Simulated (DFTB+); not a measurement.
Si2NH6: single-point calculation

The run: single-point calculation of Si2NH6, multiplicity 2, SMILES [SiH2]N[SiH3]. Method and program: GFN2-xTB, R-SCC, dispersion built in (DFTB+ 25.1).

The geometry comes from this level: PBE0-D4/def2-TZVP.

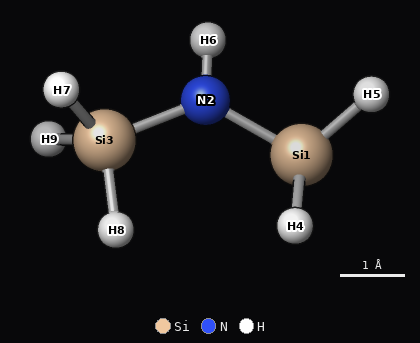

Figure 1. The structure (ball-and-stick view, seen at a tilt; atoms are numbered from 1 in the order of the input).

## The input (dftb_in.hsd)
```
Geometry = xyzFormat {
  <<< "geo.xyz"
}
Hamiltonian = xTB {
  Method = "GFN2-xTB"
  Charge = 0
  Filling = Fermi {
    Temperature [K] = 3000
  }
  SpinPolarisation = Colinear {
    UnpairedElectrons = 1
  }
  SpinConstants = {
    ShellResolvedSpin = No
    Si = 0.0
    N = 0.0
    H = 0.0
  }
}
Options = {
  WriteResultsTag = Yes
}
ParserOptions = {
  ParserVersion = 14
}
```

## File geo.xyz
```
9

Si    -1.200900     0.925300    -0.948400
N      0.196900     0.625800     0.025200
Si     0.611700    -0.820500     0.880200
H     -1.616500    -0.372000    -1.554500
H     -0.842900     1.913400    -2.010900
H      0.764100     1.439300     0.222200
H      1.982600    -1.276500     0.525400
H     -0.378200    -1.853400     0.488500
H      0.571600    -0.627700     2.355400
```

Command:
```bash
dftb+ > dftb.out
```

## Log
```
|  DFTB+ development version (commit: a23bfb2)

Reading input file 'dftb_in.hsd'
Parser version: 14

--------------------------------------------------------------------------------

Processed input in HSD format written to 'dftb_pin.hsd'

Starting initialization...
--------------------------------------------------------------------------------
OpenMP threads:              1
Chosen random seed:          427290569
Current stacksize:           unlimited
Mode:                        Static calculation
Self consistent charges:     Yes
SCC-tolerance:                 0.100000E-04
Max. scc iterations:                    100
Shell resolved Hubbard:      Yes
Spin polarisation:           Yes
Nr. of up electrons:            10.000000
Nr. of down electrons:           9.000000
Periodic boundaries:         No
Electronic solver:           Relatively robust
Mixer:                       Broyden mixer
Mixing parameter:                  0.200000
Nr. of chrg. vec. in memory:            100
Max. SCC-cycles:                        100
tblite library version:      0.3.0
-> parametrization:          GFN2-xTB
-> repulsion:                Yes
-> dispersion:               Yes
-> halogen bonding:          No
-> electrostatics:           Yes
   -> isotropic:             Yes
   -> anisotropic:           Yes
   -> third-order:           Yes
Electronic temperature:              0.950045E-02 H      0.258520E+00 eV
Initial charges:             Set automatically (system chrg:   0.000E+00)
Included shells:            Si:  s, p, d
                             N:  s, p
                             H:  s
Spin coupling constants:     Si  1(s)-1(s):   0.000000E+00
                             Si  1(s)-2(p):   0.000000E+00
                             Si  1(s)-3(d):   0.000000E+00
                             Si  2(p)-1(s):   0.000000E+00
                             Si  2(p)-2(p):   0.000000E+00
                             Si  2(p)-3(d):   0.000000E+00
                             Si  3(d)-1(s):   0.000000E+00
                             Si  3(d)-2(p):   0.000000E+00
                             Si  3(d)-3(d):   0.000000E+00
                             N   1(s)-1(s):   0.000000E+00
                             N   1(s)-2(p):   0.000000E+00
                             N   2(p)-1(s):   0.000000E+00
                             N   2(p)-2(p):   0.000000E+00
                             H   1(s)-1(s):   0.000000E+00
Extra options:
                             Mulliken analysis

--------------------------------------------------------------------------------

***  Geometry step: 0

 iSCC Total electronic   Diff electronic      SCC error
    1   -0.93198096E+01    0.00000000E+00    0.78898861E+00
    2   -0.76864810E+01   -0.93198096E+01    0.15086117E+01
    3   -0.94849324E+01    0.16333285E+01    0.26605569E+00
    4   -0.94940794E+01   -0.17984513E+01    0.15349892E+00
    5   -0.94968937E+01   -0.91470638E-02    0.76666512E-01
    6   -0.94969269E+01   -0.28142990E-02    0.77886728E-01
    7   -0.94964839E+01   -0.33164006E-04    0.23376677E-01
    8   -0.94962899E+01    0.44302246E-03    0.77859928E-02
    9   -0.94962405E+01    0.19402785E-03    0.21306912E-02
   10   -0.94962209E+01    0.49328723E-04    0.16904529E-02
   11   -0.94962463E+01    0.19654147E-04    0.10073651E-02
   12   -0.94962655E+01   -0.25416570E-04    0.31263475E-03
   13   -0.94962617E+01   -0.19249674E-04    0.11629244E-03
   14   -0.94962606E+01    0.38484162E-05    0.72120667E-04
   15   -0.94962599E+01    0.11015525E-05    0.41669571E-04
   16   -0.94962605E+01    0.67141184E-06    0.57250327E-05

Total Energy:                       -9.4159879741 H         -256.2221 eV
Extrapolated to 0K:                 -9.4167444097 H         -256.2427 eV
Total Mermin free energy:           -9.4175008454 H         -256.2632 eV
Force related energy:               -9.4175008454 H         -256.2632 eV

--------------------------------------------------------------------------------
--------------------------------------------------------------------------------
SCC                                    +       0.01 ( 89.1%)       0.01 ( 91.7%)
--------------------------------------------------------------------------------
Missing                                +       0.00 ( 10.9%)       0.00 (  8.3%)
Total                                  =       0.01 (100.0%)       0.01 (100.0%)
--------------------------------------------------------------------------------
```

## File band.out
```
 KPT            1  SPIN            1  KWEIGHT    1.0000000000000000
     1    -19.5521  1.00000
     2    -18.3844  1.00000
     3    -14.9934  1.00000
     4    -12.8262  1.00000
     5    -11.7777  1.00000
     6    -11.5963  1.00000
     7    -11.3256  1.00000
     8    -11.1914  1.00000
     9    -10.5487  1.00000
    10     -7.4525  0.98968
    11     -5.0566  0.00898
    12     -4.3602  0.00061
    13     -4.2835  0.00045
    14     -4.0823  0.00021
    15     -3.7807  0.00007
    16     -2.8413  0.00000
    17     -1.8499  0.00000
    18     -0.9604  0.00000
    19     -0.7051  0.00000
    20      0.6547  0.00000
    21      3.6272  0.00000
    22      9.2150  0.00000
    23     12.0572  0.00000
    24     15.3967  0.00000
    25     16.7550  0.00000
    26     17.7148  0.00000
    27     19.4505  0.00000
    28     20.3181  0.00000

 KPT            1  SPIN            2  KWEIGHT    1.0000000000000000
     1    -19.5521  1.00000
     2    -18.3844  1.00000
     3    -14.9934  1.00000
     4    -12.8262  1.00000
     5    -11.7777  0.99998
     6    -11.5963  0.99996
     7    -11.3256  0.99988
     8    -11.1914  0.99981
     9    -10.5487  0.99768
    10     -7.4525  0.00269
    11     -5.0566  0.00000
    12     -4.3602  0.00000
    13     -4.2835  0.00000
    14     -4.0823  0.00000
    15     -3.7807  0.00000
    16     -2.8413  0.00000
    17     -1.8499  0.00000
    18     -0.9604  0.00000
    19     -0.7051  0.00000
    20      0.6547  0.00000
    21      3.6272  0.00000
    22      9.2150  0.00000
    23     12.0572  0.00000
    24     15.3967  0.00000
    25     16.7550  0.00000
    26     17.7148  0.00000
    27     19.4505  0.00000
    28     20.3181  0.00000
```

## Results in brief

```json
{"quantity": "outcome", "value": "converged"}
{"quantity": "Mermin free energy", "value": "−9.417501 hartree"}
{"quantity": "basis functions", "value": "28"}
{"quantity": "dipole moment", "value": "0.77 D"}
{"quantity": "hardware", "value": "1 thread of Intel Xeon (Granite Rapids), 32 GiB of memory available, shared host"}
{"quantity": "peak memory", "value": "0.071 GiB"}
```

## Remarks

Settings noted for this run: electronic_temperature. These settings are looser than, or depart from, a standard set-up, so the numbers are not reference values for this system. Further notes kept with the run: no spin polarisation.

Time and hardware: the DFTB+ run behind this (9 atoms in its input) needed 0.04 s (wall time) on one thread of Intel Xeon 6975P-C (Granite Rapids). The machine was shared, so the time is rough.
